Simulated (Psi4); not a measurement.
## Energy and gradient calculation of MoCl$_{4}$O (charge +1)

MoCl$_{4}$O, charge +1, multiplicity 2, computed with BLYP/def2-SVP, UKS (Psi4 1.11).

The run did not end well. The geometry is that of the parent species in another charge or spin state. The geometry comes from this level: PBE0-D4/def2-TZVP.

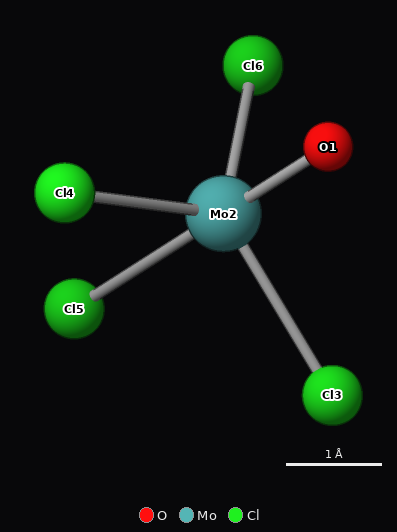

**Figure 1.** The input geometry (ball-and-stick view, seen at a tilt; atoms are numbered from 1 in the order of the input). Sticks mark near contacts.

## The input (job.inp)
```
memory 2200 mb

molecule {
  1 2
  O     -0.647300    -1.552840     0.739910
  Mo    -0.060260    -0.144860     0.068810
  Cl     2.064980    -0.754570     0.382320
  Cl    -1.047850    -0.541190    -1.894310
  Cl     0.775250     1.861870    -0.884910
  Cl    -1.084830     1.131590     1.588170
  units angstrom
  symmetry c1
  no_reorient
  no_com
}

set {
  basis def2-SVP
  reference uks
  puream true
  e_convergence 1e-09
  d_convergence 1e-06
  scf_type pk
  dft_radial_points 99
  dft_spherical_points 590
  maxiter 150
  level_shift 0.3
  level_shift_cutoff 1e-09
}

E, wfn = gradient('blyp', return_wfn=True)
oeprop(wfn, 'DIPOLE', 'WIBERG_LOWDIN_INDICES', 'LOWDIN_CHARGES', title='BLYP')
```

Run as:
```bash
psi4 -n 1 job.inp job.out
```

## Log
```
Psi4 1.11 release

gradient() will perform analytic gradient computation.

   => Loading Basis Set <=

    Name: DEF2-SVP
    Role: ORBITAL
    Keyword: BASIS

    !!!  WARNING: ECP capability is in beta. Please check occupations closely.  !!!

         ---------------------------------------------------------
                                   SCF
                              UKS Reference
                        1 Threads,   2098 MiB Core
         ---------------------------------------------------------

  ==> Geometry <==

    Molecular point group: c1
    Full point group: C1

    Geometry (in Angstrom), charge = 1, multiplicity = 2:

       Center              X                  Y                   Z               Mass
    ------------   -----------------  -----------------  -----------------  -----------------
         O           -0.647300000000    -1.552840000000     0.739910000000    15.994914619570
         MO          -0.060260000000    -0.144860000000     0.068810000000    97.905404820000
         CL           2.064980000000    -0.754570000000     0.382320000000    34.968852682000
         CL          -1.047850000000    -0.541190000000    -1.894310000000    34.968852682000
         CL           0.775250000000     1.861870000000    -0.884910000000    34.968852682000
         CL          -1.084830000000     1.131590000000     1.588170000000    34.968852682000

  Running in c1 symmetry.

  Rotational constants: A =      0.03456  B =      0.03454  C =      0.03230 [cm^-1]
  Rotational constants: A =   1036.07329  B =   1035.43851  C =    968.24986 [MHz]
  Nuclear repulsion =  614.411582442845543

  Charge       = 1
  Multiplicity = 2
  Electrons    = 89
  Nalpha       = 45
  Nbeta        = 44

  ==> Algorithm <==

  SCF Algorithm Type is PK.
  DIIS enabled.
  MOM disabled.
  Fractional occupation disabled.
  Guess Type is SAD.
  Energy threshold   = 1.00e-09
  Density threshold  = 1.00e-06
  Integral threshold = 1.00e-12

  ==> Primary Basis <==

  Basis Set: DEF2-SVP
    Blend: DEF2-SVP
    Number of shells: 49
    Number of basis functions: 117
    Number of Cartesian functions: 127
    Spherical Harmonics?: true
    Max angular momentum: 3

  Core potential: DEF2-SVP
    Number of shells: 4
    Number of ECP primitives: 14
    Number of ECP core electrons: 28
    Max angular momentum: 3

  ==> DFT Potential <==

   => LibXC <=

    Version 7.1.2

   => Composite Functional: BLYP <=

    BLYP GGA Exchange-Correlation Functional

    Deriv               =              1
    GGA                 =           TRUE
    Meta                =          FALSE

    Exchange Hybrid     =          FALSE
    MP2 Hybrid          =          FALSE

   => Exchange Functionals <=

    1.0000     XC_GGA_X_B88

   => Correlation Functionals <=

    1.0000     XC_GGA_C_LYP

   => LibXC Density Thresholds  <==

    XC_GGA_C_LYP:  1.00E-14
    XC_GGA_X_B88:  1.00E-15

   => Molecular Quadrature <=

    Radial Scheme          =       TREUTLER
    Pruning Scheme         =           NONE
    Nuclear Scheme         =       TREUTLER

    Blocking Scheme        =         OCTREE
    BS radius alpha        =              1
    Pruning alpha          =              1
    Radial Points          =             99
    Spherical Points       =            590
    Total Points           =         332388
    Total Blocks           =           2557
    Max Points             =            256
    Max Functions          =            105
    Weights Tolerance      =       1.00E-15

  ==> Integral Setup <==

  Using in-core PK algorithm.
   Calculation information:
      Number of atoms:                   6
      Number of AO shells:              49
      Number of primitives:            103
      Number of atomic orbitals:       127
      Number of basis functions:       117

      Integral cutoff                 1.00e-12
      Number of threads:                 1

  Performing in-core PK
  Using 47658312 doubles for integral storage.
  We computed 560390 shell quartets total.
  Whereas there are 750925 unique shell quartets.

  ==> DiskJK: Disk-Based J/K Matrices <==

    J tasked:                  Yes
    K tasked:                   No
    wK tasked:                  No
    Memory [MiB]:             1429
    Schwarz Cutoff:          1E-12

  Cached 16.7% of DFT collocation blocks in 0.123 [GiB].

  Minimum eigenvalue in the overlap matrix is 7.2822845159E-03.
  Reciprocal condition number of the overlap matrix is 1.8017303629E-03.
    Using symmetric orthogonalization.

  ==> Pre-Iterations <==

  SCF Guess: Superposition of Atomic Densities via on-the-fly atomic UHF (no occupation information).

   -------------------------
    Irrep   Nso     Nmo
   -------------------------
     A        117     117
   -------------------------
    Total     117     117
   -------------------------

  ==> Iterations <==

                        Total Energy        Delta E     RMS |[F,P]|

   @UKS iter SAD: -1983.45831040763574   -1.98346e+03   0.00000e+00
   @UKS iter   1: -1982.37721740953975    1.08109e+00   1.21302e-02 ADIIS/DIIS/SHIFT
   @UKS iter   2: -1974.56435006572428    7.81287e+00   3.45018e-02 ADIIS/DIIS/SHIFT
   @UKS iter   3: -1980.13822512239949   -5.57388e+00   2.41464e-02 ADIIS/DIIS/SHIFT
   @UKS iter   4: -1981.33909738316265   -1.20087e+00   1.95991e-02 ADIIS/DIIS/SHIFT
   @UKS iter   5: -1982.34711246525785   -1.00802e+00   1.39468e-02 ADIIS/DIIS/SHIFT
   @UKS iter   6: -1982.96602428875372   -6.18912e-01   8.83952e-03 ADIIS/DIIS/SHIFT
   @UKS iter   7: -1983.28769890041553   -3.21675e-01   3.78399e-03 ADIIS/DIIS/SHIFT
   @UKS iter   8: -1983.36164455050380   -7.39457e-02   1.33723e-03 ADIIS/DIIS/SHIFT
   @UKS iter   9: -1983.37361058633428   -1.19660e-02   3.28537e-04 ADIIS/DIIS/SHIFT
[... 131 lines of further cycles ...]
   @UKS iter 141: -1983.37603523448115   -4.93564e-06   1.38425e-05 DIIS/SHIFT
   @UKS iter 142: -1983.37603755245959   -2.31798e-06   9.41490e-06 DIIS/SHIFT
   @UKS iter 143: -1983.37603943888462   -1.88643e-06   5.07032e-06 DIIS/SHIFT
   @UKS iter 144: -1983.37603915222803    2.86657e-07   1.26035e-05 DIIS/SHIFT
   @UKS iter 145: -1983.37603991105448   -7.58826e-07   1.29551e-05 DIIS/SHIFT
   @UKS iter 146: -1983.37603983199574    7.90587e-08   1.61385e-05 DIIS/SHIFT
   @UKS iter 147: -1983.37604275363628   -2.92164e-06   6.85287e-06 DIIS/SHIFT
   @UKS iter 148: -1983.37604366699770   -9.13361e-07   7.13022e-06 DIIS/SHIFT
   @UKS iter 149: -1983.37604409042615   -4.23428e-07   9.68108e-06 DIIS/SHIFT
   @UKS iter 150: -1983.37604252350570    1.56692e-06   1.82571e-05 DIIS/SHIFT

PsiException: Could not converge SCF iterations in 150 iterations.

  Failed to converge.

psi4.driver.p4util.exceptions.SCFConvergenceError: Could not converge SCF iterations in 150 iterations.

Printing out the relevant lines from the Psithon --> Python processed input file:
    core.set_global_option("DFT_RADIAL_POINTS", 99)
    core.set_global_option("DFT_SPHERICAL_POINTS", 590)
    core.set_global_option("MAXITER", 150)
    core.set_global_option("LEVEL_SHIFT", 0.3)
    core.set_global_option("LEVEL_SHIFT_CUTOFF", 1e-09)
--> E, wfn = gradient('blyp', return_wfn=True)
    oeprop(wfn, 'DIPOLE', 'WIBERG_LOWDIN_INDICES', 'LOWDIN_CHARGES', title='BLYP')

!-------------------------------------------------------!
!                                                       !
!  Could not converge SCF iterations in 150 iterations. !
!                                                       !
!-------------------------------------------------------!

    Psi4 run time: 0:04:07.13
```

## What the run reported

| quantity | value |
| --- | --- |
| outcome | not converged |
| hardware | 1 thread of AMD EPYC (Zen 3), 128 GiB of memory available, shared host |
| wall time | 4.1 min |
| peak memory | 0.71 GiB |

## Diagnosis

The run did not converge: “Could not converge SCF iterations in 150 iterations.” Its last values are not results. Further notes kept with the run: occupations held by overlap or a lasting level shift; may not be the lowest state.
